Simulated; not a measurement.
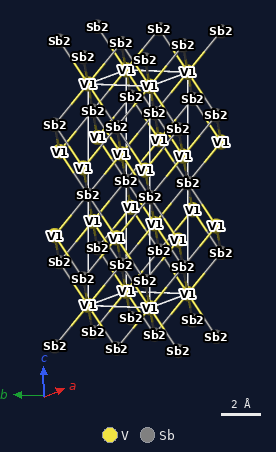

Starting structure of a crystal of VSb (built on the CuPt (L1_1)_166 type). The picture is a ball-and-stick view of the conventional cell (3 times the calculation's cell), seen from a free direction. Lengths and directions refer to the drawn axes.

Case: CuPt (L1_1) type (R-3m, No. 166).

These are results of DFT PBE, scalar-relativistic, plane waves, PAW, not measurements.

Input file:
```yaml
crystal:
  lattice:
    - [1.6346342537, 0.9437565264, 4.0383990091]
    - [-1.6346342537, 0.9437565264, 4.0383990091]
    - [0.0, -1.8875130528, 4.0383990091]
  atoms:
    - { symbol: V, position: [0.0, 0.0, 0.0] }
    - { symbol: Sb, position: [0.5, 0.5, 0.5] }
basis:
  ecutwfc: 420
kpoints:
  mp_grid: { grid: [18, 18, 18] }
hamiltonian:
  xc: pbe
scf:
  occupations: { method: gaussian, width: 0.1 }
output:
  forces: true
  stress: true
  eigenvalues: true
relax:
  adjacent_minimum: "off"
  f_tol: 0.01
  max_steps: 80
  cell: { stress_tol: 0.05 }
```

Run as
```bash
dft run input.yaml --threads 1 --pin off --max-ram 2560MiB --backend cpu --events-out ev --progress --plain --runs-dir out
```

### Predict the outcome.

Over 3 accepted moves (4 points after the start) the energy falls by 0.3 meV per atom. All forces vanish by symmetry, so only the cell relaxes. The pressure goes from −0.14 to 0.00 GPa. At 1 point the geometry stayed and the basis and grid were re-selected for the new cell (energy shift of less than 0.05 meV per atom at most each time). No atom moves by more than 0.005 Å relative to the cell. Cell: a = b 3.269 → 3.254 Å (−0.5 %), c 12.115 → 12.184 Å (+0.6 %). Volume −0.4 %. The space group stays R-3m (No. 166).

Step by step:

| step | E − E(0), meV/atom | pressure, GPa | volume, Å³/atom | note |
| --- | --- | --- | --- | --- |
| 0 | 0.00 | -0.14 | 18.690 |  |
| 1 | -0.31 | 0.38 | 18.553 |  |
| 2 | -0.33 | -0.22 | 18.654 |  |
| 3 | -0.37 | 0.00 | 18.623 |  |
| 4 | -0.34 | 0.00 | 18.623 | same geometry, new basis |

Final geometry:

```
CELL_PARAMETERS angstrom
1.62710 0.93941 4.06130
-1.62710 0.93941 4.06130
0.00000 -1.87882 4.06130
ATOMIC_POSITIONS crystal
V 0.00000 0.00000 0.00000
Sb 0.50000 0.50000 0.50000
```

The PBE cell relaxation behind this (2 atoms in its input) took 1.7 min of wall time on one thread of Arm Neoverse V2, with a peak memory of 0.63 GiB. The host was shared, and the program was a development build.
